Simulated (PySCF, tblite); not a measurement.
# AlPH3+: diradical character

Aim: compute the diradical character of AlPH3+ (`[AlH2][PH+]`).

Programs: tblite 0.8.0 and PySCF 2.14.0, with routines of our own; each step states its level. All values are computed. Atoms count from 0.

### Step 1. The starting structure

5 atoms, charge 1, high-spin multiplicity 3; geometry from: distance geometry.

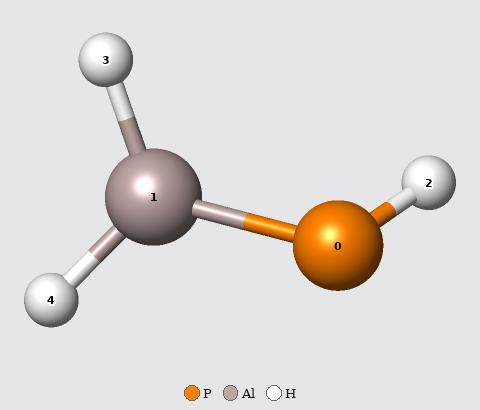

The starting geometry (phosphorus orange, aluminium light grey, hydrogen white); sticks join atoms by distance alone.

### Step 2. Optimising the geometry with GFN2-xTB, multiplicity 3

Job settings and geometry (Å):

```
{"job": {"kind": "relax", "method": "GFN2-xTB"}, "charge": 1, "multiplicity": 3}
P      1.440700    -0.511500     0.487500
Al    -0.705800    -0.010200    -0.113300
H      2.315500     0.185500    -0.371100
H     -1.220600     1.494900     0.117500
H     -1.829900    -1.158700    -0.120700
```

On the command line:

```sh
$ OMP_NUM_THREADS=1 python exch_run.py task.json out
```

This one command runs all jobs of the session in turn.

Output:

```text
step      E/eV     max force
  0    -124.40657    1.204
  1    -124.43815    1.070
  2    -124.55020    0.689
  3    -124.55961    0.560
  4    -124.57985    0.215
  5    -124.58094    0.185
  6    -124.58544    0.120
  7    -124.58751    0.147
  8    -124.58915    0.150
  9    -124.59052    0.125
 10    -124.59246    0.115
 11    -124.59389    0.093
 12    -124.59475    0.091
 13    -124.59538    0.085
 14    -124.59603    0.076
 15    -124.59686    0.098
 16    -124.59823    0.164
 17    -124.60064    0.260
 18    -124.60374    0.321
 19    -124.60804    0.276
 20    -124.61439    0.142
 21    -124.61560    0.172
 22    -124.61662    0.110
 23    -124.61752    0.089
 24    -124.61824    0.033
 25    -124.61838    0.039
 26    -124.61848    0.038
 27    -124.61869    0.050
 28    -124.61914    0.060
 29    -124.61991    0.096
 30    -124.62057    0.044
 31    -124.62112    0.093
 32    -124.62148    0.042
 33    -124.62160    0.021
 34    -124.62162    0.014
```

Relaxation path: (not every step is listed)

```csv
step,energy from step 0 (eV),largest force (eV/Å)
0,0.0000,1.2037
1,-0.0316,1.0699
2,-0.1436,0.6894
3,-0.1530,0.5597
4,-0.1733,0.2154
5,-0.1744,0.1854
6,-0.1789,0.1197
7,-0.1809,0.1474
8,-0.1826,0.1501
10,-0.1859,0.1148
12,-0.1882,0.0911
14,-0.1895,0.0755
16,-0.1917,0.1642
18,-0.1972,0.3215
20,-0.2078,0.1419
22,-0.2100,0.1099
24,-0.2117,0.0328
26,-0.2119,0.0383
28,-0.2126,0.0601
29,-0.2133,0.0959
30,-0.2140,0.0439
31,-0.2146,0.0935
32,-0.2149,0.0421
33,-0.2150,0.0209
34,-0.2150,0.0145
```

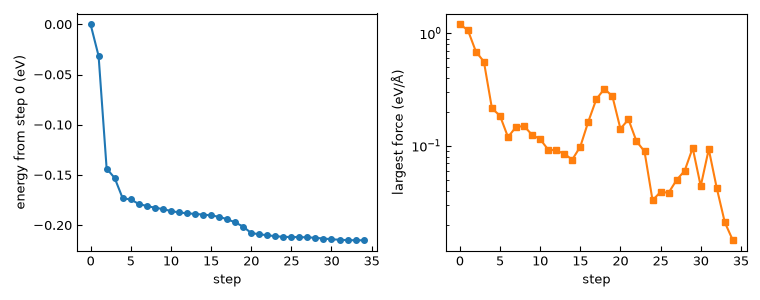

Energy and largest force along the relaxation.

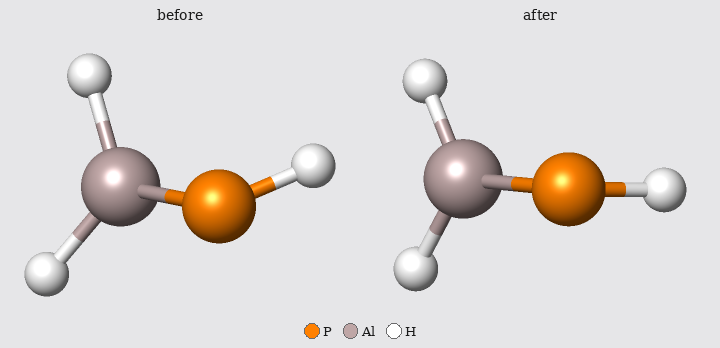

Before and after, at one scale.

Close pairs (by a distance rule), those that changed most:

| bond | before (Å) | after (Å) | change (Å) |
| --- | --- | --- | --- |
| P0–Al1 | 2.285 | 2.322 | +0.037 |
| Al1–H3 | 1.607 | 1.572 | -0.035 |
| Al1–H4 | 1.607 | 1.572 | -0.035 |
| P0–H2 | 1.410 | 1.417 | +0.007 |

The end geometry stands in the next job.

### Step 3. Relaxing the molecule at PBE0-D3(BJ)/def2-SVP, multiplicity 3

Job settings and geometry (Å):

```
{"job": {"kind": "geom", "xc": "PBE0", "basis": "def2-SVP", "d3": "d3bj", "grid": 1, "mult": 3}, "charge": 1, "multiplicity": 3}
P      1.559135    -0.320707     0.661533
Al    -0.663429     0.048814     0.100044
H      2.234060    -0.104431    -0.565408
H     -1.421750     1.425137     0.142129
H     -1.690872    -1.043108    -0.372769
```

Output:

```text
step   0  E = -584.75182014  max force = 0.044976
step   1  E = -584.76368199  max force = 0.036619
step   2  E = -584.77404401  max force = 0.013444
step   3  E = -584.77740927  max force = 0.005530
step   4  E = -584.77867522  max force = 0.001717
step   5  E = -584.77875156  max force = 0.001696
step   6  E = -584.77888242  max force = 0.000799
step   7  E = -584.77918608  max force = 0.001739
step   8  E = -584.77879443  max force = 0.009513
step   9  E = -584.77978519  max force = 0.004323
step  10  E = -584.78015744  max force = 0.003062
step  11  E = -584.78108802  max force = 0.001393
step  12  E = -584.78121595  max force = 0.001119
step  13  E = -584.78125509  max force = 0.000535
step  14  E = -584.78127546  max force = 0.000113
step  15  E = -584.78127641  max force = 0.000064
optimisation converged
```

It took 23 s on 1 thread of Arm Neoverse N1, shared host; peak memory 0.25 GiB.

Relaxation path: (the energy doesn't fall at every step)

```csv
step,energy from step 0 (eV),largest force component (eV/Å)
0,0.0000,2.3128
1,-0.3228,1.8830
2,-0.6047,0.6913
3,-0.6963,0.2844
4,-0.7308,0.0883
5,-0.7328,0.0872
6,-0.7364,0.0411
7,-0.7447,0.0894
8,-0.7340,0.4892
9,-0.7610,0.2223
10,-0.7711,0.1575
11,-0.7964,0.0716
12,-0.7999,0.0575
13,-0.8010,0.0275
14,-0.8015,0.0058
15,-0.8015,0.0033
```

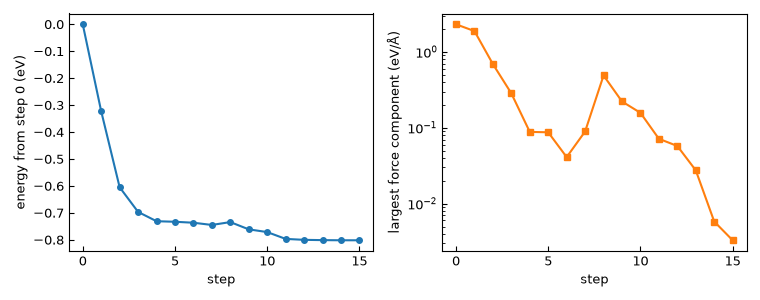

Energy and largest force along the relaxation.

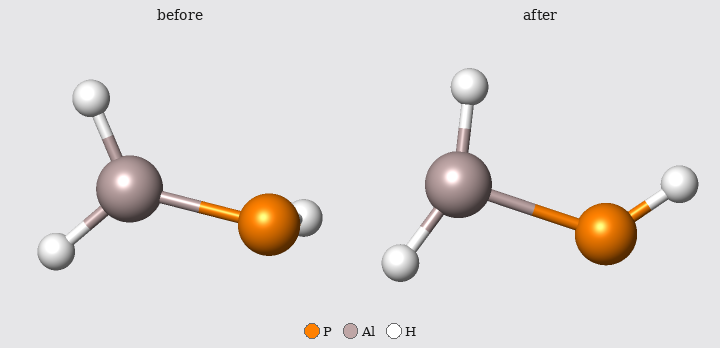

The geometry before (left) and after (right).

Distances of close pairs at the start and the end, largest changes first:

```csv
bond,before (Å),after (Å),change (Å)
P0–Al1,2.322,2.500,+0.178
Al1–H4,1.572,1.560,-0.012
P0–H2,1.417,1.424,+0.007
Al1–H3,1.572,1.570,-0.002
```

The end geometry stands in the next job.

```
                       at the end point  value
point group (found at 0.08 Å tolerance)     Cs
                                   ⟨S²⟩  2.007
```

### Step 4. Relaxing the molecule at PBE0-D3(BJ)/def2-SVP, multiplicity 1 (broken symmetry allowed)

Job settings and geometry (Å):

```
{"job": {"kind": "geom", "xc": "PBE0", "basis": "def2-SVP", "d3": "d3bj", "grid": 1, "mult": 1, "from_first": true, "bs": true}, "charge": 1, "multiplicity": 1}
P      1.403313    -0.555546    -0.045185
Al    -1.035141    -0.007459     0.004180
H      2.499858     0.352867    -0.018977
H     -1.013376     1.561010     0.063322
H     -1.837511    -1.345167    -0.037812
```

Output:

```text
step   0  E = -584.76804133  max force = 0.006376
step   1  E = -584.76862361  max force = 0.004029
step   2  E = -584.76916885  max force = 0.001135
step   3  E = -584.76930405  max force = 0.000843
step   4  E = -584.76938013  max force = 0.000681
step   5  E = -584.76938480  max force = 0.000556
step   6  E = -584.76939170  max force = 0.000230
optimisation converged
```

Run time: 11 s. Hardware: 1 thread of Arm Neoverse N1, shared host; peak memory 0.26 GiB.

Along the way:

```csv
step,energy from step 0 (eV),largest force component (eV/Å)
0,0.0000,0.3279
1,-0.0158,0.2072
2,-0.0307,0.0584
3,-0.0344,0.0433
4,-0.0364,0.0350
5,-0.0366,0.0286
6,-0.0367,0.0118
```

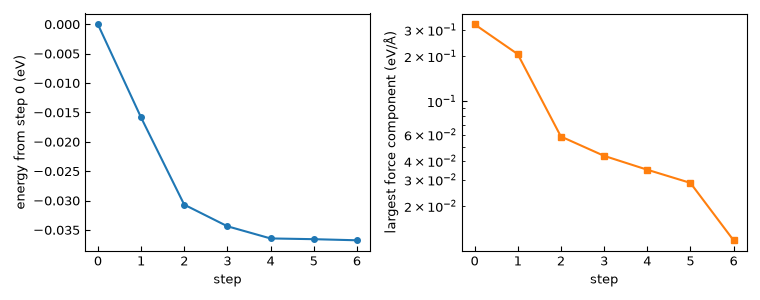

Energy and largest force along the relaxation.

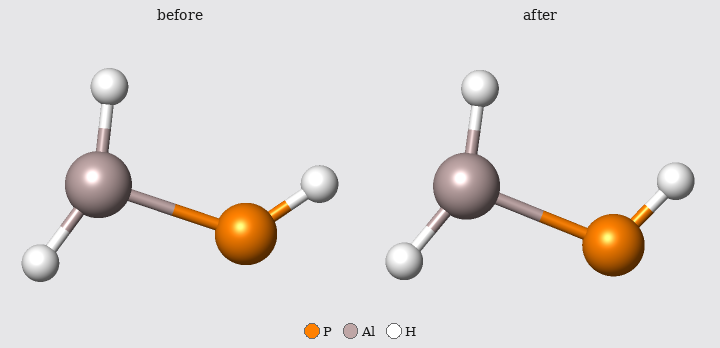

Before and after, at one scale.

Distances of close pairs at the start and the end, largest changes first:

```csv
bond,before (Å),after (Å),change (Å)
P0–Al1,2.500,2.540,+0.040
P0–H2,1.424,1.430,+0.006
Al1–H4,1.560,1.562,+0.001
Al1–H3,1.570,1.569,-0.000
```

Where it ended (Å):

```xyz
5
charge 1, multiplicity 1
P     1.4515   -0.6991   -0.0318
Al   -0.9885    0.0049   -0.0004
H     2.3472    0.4153   -0.0134
H    -0.9287    1.5719    0.0609
H    -1.8644   -1.2872   -0.0498
```

```
                       at the end point  value
point group (found at 0.08 Å tolerance)     Cs
                                   ⟨S²⟩  0.921
```

### Step 5. Diradical character: CASSCF and SC-NEVPT2/def2-TZVP (2,2), geometry of multiplicity 3

Job settings and geometry (Å):

```
{"job": {"kind": "cas", "basis": "def2-TZVP", "active": "magnetic"}, "charge": 1, "high_spin_multiplicity": 3}
P      1.403313    -0.555546    -0.045185
Al    -1.035141    -0.007459     0.004180
H      2.499858     0.352867    -0.018977
H     -1.013376     1.561010     0.063322
H     -1.837511    -1.345167    -0.037812
```

Level: CASSCF and SC-NEVPT2/def2-TZVP spin states, gas phase.

Output:

```text
start orbitals: natural orbitals of the high-spin HF determinant (converged)
active space: 2 electrons in 2 orbitals, 14 closed; orbitals optimised for multiplicities 3 1
macro   0  E = -584.0810380173  dE =  0.000e+00  |g| = 1.233e-01
macro   1  E = -584.0837041429  dE = -2.666e-03  |g| = 3.374e-02
macro   2  E = -584.0840801968  dE = -3.761e-04  |g| = 1.116e-02
macro   3  E = -584.0841264301  dE = -4.623e-05  |g| = 6.372e-03
macro   4  E = -584.0841630478  dE = -3.662e-05  |g| = 4.080e-03
macro   5  E = -584.0841714272  dE = -8.379e-06  |g| = 2.882e-03
macro   6  E = -584.0841744372  dE = -3.010e-06  |g| = 8.685e-04
macro   7  E = -584.0841747417  dE = -3.044e-07  |g| = 2.905e-04
macro   8  E = -584.0841747915  dE = -4.985e-08  |g| = 1.466e-04
CASSCF converged, mean energy = -584.0841747915
2S+1 = 3  root 0  E(CAS) = -584.10201132  E(NEVPT2) = -584.27221248  occupations 1.000 1.000
2S+1 = 1  root 0  E(CAS) = -584.06633827  E(NEVPT2) = -584.24262348  occupations 1.609 0.391
2S+1 = 1  root 1  E(CAS) = -584.03737022  E(NEVPT2) = -584.23450546  occupations 1.000 1.000
2S+1 = 1  root 2  E(CAS) = -583.98484101  E(NEVPT2) = -584.18086456  occupations 1.609 0.391
D(spin-spin) = 0.3312 cm-1, E/D = 0.074
D(spin-orbit) = 3.0756 cm-1, D(total) = 3.4062 cm-1, E/D = 0.007
```

It took 2.8 s on 1 thread of Arm Neoverse N1, shared host; peak memory 0.27 GiB.

From this job:

```csv
quantity,value
J (CASSCF),3915 cm⁻¹
J (NEVPT2),3247 cm⁻¹
low less high spin (NEVPT2),18.6 kcal/mol
diradical index y0,0.39
zero-field D,3.406 cm⁻¹
```

Mulliken spin populations of the high-spin state:

| atom | value (e) |
| --- | --- |
| P0 | 1.88 |
| Al1 | 0.10 |
| H2 | 0.02 |
| H3 | 0.01 |
| H4 | 0.00 |

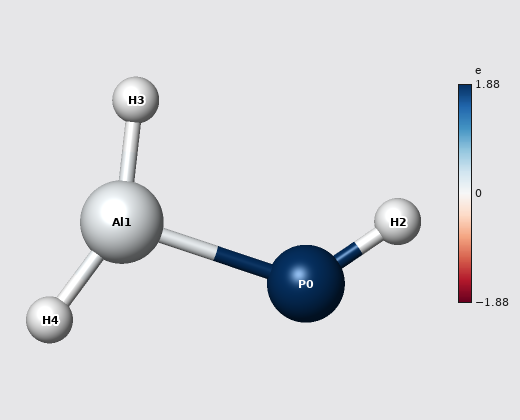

Mulliken spin populations of the high-spin state, as colours on the atoms.

### Step 6. Diradical character: CASSCF and SC-NEVPT2/def2-TZVP (4,4), geometry of multiplicity 3

Job settings and geometry (Å):

```
{"job": {"kind": "cas", "basis": "def2-TZVP", "active": "natural", "max": 8, "thr": 0.006, "orbitals": "low"}, "charge": 1, "high_spin_multiplicity": 3}
P      1.403313    -0.555546    -0.045185
Al    -1.035141    -0.007459     0.004180
H      2.499858     0.352867    -0.018977
H     -1.013376     1.561010     0.063322
H     -1.837511    -1.345167    -0.037812
```

Level: CASSCF and SC-NEVPT2/def2-TZVP spin states, gas phase.

Output:

```text
start orbitals: natural orbitals of the high-spin HF determinant (converged)
active space: 4 electrons in 4 orbitals, 13 closed; orbitals optimised for multiplicities 1
macro   0  E = -584.0632458985  dE =  0.000e+00  |g| = 2.407e-01
macro   1  E = -584.0726335115  dE = -9.388e-03  |g| = 6.302e-02
macro   2  E = -584.0777151939  dE = -5.082e-03  |g| = 8.612e-02
macro   3  E = -584.0807838830  dE = -3.069e-03  |g| = 1.299e-01
macro   4  E = -584.0828748570  dE = -2.091e-03  |g| = 7.738e-02
macro   5  E = -584.0828898647  dE = -1.501e-05  |g| = 1.435e-01
macro   6  E = -584.0842287331  dE = -1.339e-03  |g| = 4.743e-02
macro   7  E = -584.0840914499  step rejected
macro   8  E = -584.0843704278  dE = -1.417e-04  |g| = 1.923e-02
macro   9  E = -584.0845821523  dE = -2.117e-04  |g| = 1.271e-02
macro  10  E = -584.0848637268  dE = -2.816e-04  |g| = 3.252e-02
macro  11  E = -584.0849996425  dE = -1.359e-04  |g| = 4.755e-02
...
macro  33  E = -584.0941139479  dE = -4.546e-05  |g| = 8.686e-03
macro  34  E = -584.0941892619  dE = -7.531e-05  |g| = 9.889e-03
macro  35  E = -584.0942211543  dE = -3.189e-05  |g| = 9.219e-03
macro  36  E = -584.0942515609  dE = -3.041e-05  |g| = 6.269e-03
macro  37  E = -584.0942616796  dE = -1.012e-05  |g| = 6.415e-03
macro  38  E = -584.0942656744  dE = -3.995e-06  |g| = 3.457e-03
macro  39  E = -584.0942672193  dE = -1.545e-06  |g| = 2.072e-03
macro  40  E = -584.0942676401  dE = -4.209e-07  |g| = 1.272e-03
macro  41  E = -584.0942677418  dE = -1.017e-07  |g| = 3.542e-04
macro  42  E = -584.0942677721  dE = -3.025e-08  |g| = 1.794e-04
CASSCF converged, mean energy = -584.0942677721
2S+1 = 3  root 0  E(CAS) = -584.10529005  E(NEVPT2) = -584.26556314  occupations 1.982 1.002 0.998 0.018
2S+1 = 3  root 1  E(CAS) = -583.82891771  E(NEVPT2) = -584.04239338  occupations 1.838 1.133 0.868 0.160
2S+1 = 1  root 0  E(CAS) = -584.09426777  E(NEVPT2) = -584.23789192  occupations 1.968 1.643 0.362 0.028
2S+1 = 1  root 1  E(CAS) = -584.03184240  E(NEVPT2) = -584.22546540  occupations 1.999 1.001 0.999 0.001
2S+1 = 1  root 2  E(CAS) = -584.01681561  E(NEVPT2) = -584.18290111  occupations 1.939 1.657 0.376 0.028
D(spin-spin) = 0.3645 cm-1, E/D = 0.059
D(spin-orbit) = 3.2583 cm-1, D(total) = 3.6213 cm-1, E/D = 0.009
```

Wall time 3 s (1 thread of Arm Neoverse N1, shared host); peak memory 0.27 GiB.

J and the spin gap of this run are not to be taken as properties: the orbitals were optimised for multiplicity 1 alone, so the other state lies too high.

### Step 7. Diradical character: HF/def2-TZVP, geometry of multiplicity 3

Job settings and geometry (Å):

```
{"job": {"kind": "bs", "xc": "HF", "basis": "def2-TZVP", "rks": true, "grid": 1}, "charge": 1, "high_spin_multiplicity": 3}
P      1.403313    -0.555546    -0.045185
Al    -1.035141    -0.007459     0.004180
H      2.499858     0.352867    -0.018977
H     -1.013376     1.561010     0.063322
H     -1.837511    -1.345167    -0.037812
```

With the program's defaults for keys left out, this is: HF/def2-TZVP high-spin, broken-symmetry and restricted single points, gas phase.

Output:

```text
high-spin state, multiplicity 3
final grid: 39936 points
cycle   1  E = -584.0341033574  dE = -9.780e-02  |g| = 2.422e-01  |ddm| = 1.139e+00
cycle   2  E = -584.1010925804  dE = -6.699e-02  |g| = 8.259e-02  |ddm| = 4.041e-01
cycle   3  E = -584.1078163235  dE = -6.724e-03  |g| = 3.155e-02  |ddm| = 1.164e-01
cycle   4  E = -584.1097118546  dE = -1.896e-03  |g| = 1.262e-02  |ddm| = 6.248e-02
cycle   5  E = -584.1101644675  dE = -4.526e-04  |g| = 6.161e-03  |ddm| = 3.065e-02
cycle   6  E = -584.1103081372  dE = -1.437e-04  |g| = 3.176e-03  |ddm| = 1.802e-02
cycle   7  E = -584.1103558245  dE = -4.769e-05  |g| = 1.483e-03  |ddm| = 1.131e-02
cycle   8  E = -584.1103666147  dE = -1.079e-05  |g| = 4.774e-04  |ddm| = 6.358e-03
cycle   9  E = -584.1103674984  dE = -8.837e-07  |g| = 1.610e-04  |ddm| = 1.771e-03
cycle  10  E = -584.1103675782  dE = -7.978e-08  |g| = 5.674e-05  |ddm| = 4.493e-04
cycle  11  E = -584.1103675877  dE = -9.530e-09  |g| = 2.139e-05  |ddm| = 1.495e-04
converged SCF energy = -584.1103675877

broken-symmetry state, M_S = 0, start: spins of the second site flipped
final grid: 20184 points
cycle   1  E = -584.0911192880  dE = -1.337e-02  |g| = 4.404e-02  |ddm| = 1.004e-01
cycle   2  E = -584.0936427289  dE = -2.523e-03  |g| = 1.975e-02  |ddm| = 4.227e-02
cycle   3  E = -584.0944664876  dE = -8.238e-04  |g| = 4.835e-03  |ddm| = 3.578e-02
cycle   4  E = -584.0945521499  dE = -8.566e-05  |g| = 2.473e-03  |ddm| = 1.080e-02
cycle   5  E = -584.0945816488  dE = -2.950e-05  |g| = 1.033e-03  |ddm| = 7.788e-03
cycle   6  E = -584.0945874001  dE = -5.751e-06  |g| = 3.542e-04  |ddm| = 4.098e-03
cycle   7  E = -584.0945879752  dE = -5.751e-07  |g| = 9.762e-05  |ddm| = 1.342e-03
cycle   8  E = -584.0945880109  dE = -3.570e-08  |g| = 4.401e-05  |ddm| = 2.647e-04
cycle   9  E = -584.0945880197  dE = -8.869e-09  |g| = 3.531e-05  |ddm| = 1.031e-04
converged SCF energy = -584.0945880197

<S^2> high spin = 2.0227, broken symmetry = 1.0112
E(HS) - E(BS) = -3463.21 cm-1
J_noodleman = 3463.21 cm-1
J_unprojected = 1731.61 cm-1
J_yamaguchi = 3423.90 cm-1

restricted closed-shell singlet
final grid: 20184 points
cycle   1  E = -584.0517110088  dE = -7.425e-03  |g| = 3.080e-02  |ddm| = 1.671e-01
cycle   2  E = -584.0520413014  dE = -3.303e-04  |g| = 7.368e-03  |ddm| = 4.094e-02
cycle   3  E = -584.0520838491  dE = -4.255e-05  |g| = 2.623e-03  |ddm| = 1.257e-02
cycle   4  E = -584.0520901541  dE = -6.305e-06  |g| = 7.502e-04  |ddm| = 4.838e-03
cycle   5  E = -584.0520908155  dE = -6.614e-07  |g| = 2.028e-04  |ddm| = 1.647e-03
cycle   6  E = -584.0520908704  dE = -5.496e-08  |g| = 6.503e-05  |ddm| = 6.027e-04
cycle   7  E = -584.0520908778  dE = -7.403e-09  |g| = 2.802e-05  |ddm| = 2.200e-04
converged SCF energy = -584.0520908778
```

It took 1.3 s on 1 thread of Arm Neoverse N1, shared host; peak memory 0.27 GiB.

From this job:

```
                                                                           quantity          value
                                                                      J (Yamaguchi)      3424 cm⁻¹
                                                      low less high spin, projected  19.8 kcal/mol
closed shell less high spin (no spin gap: the broken-symmetry state lies far lower)  36.6 kcal/mol
```

(Part 1 of 4 ends here.)
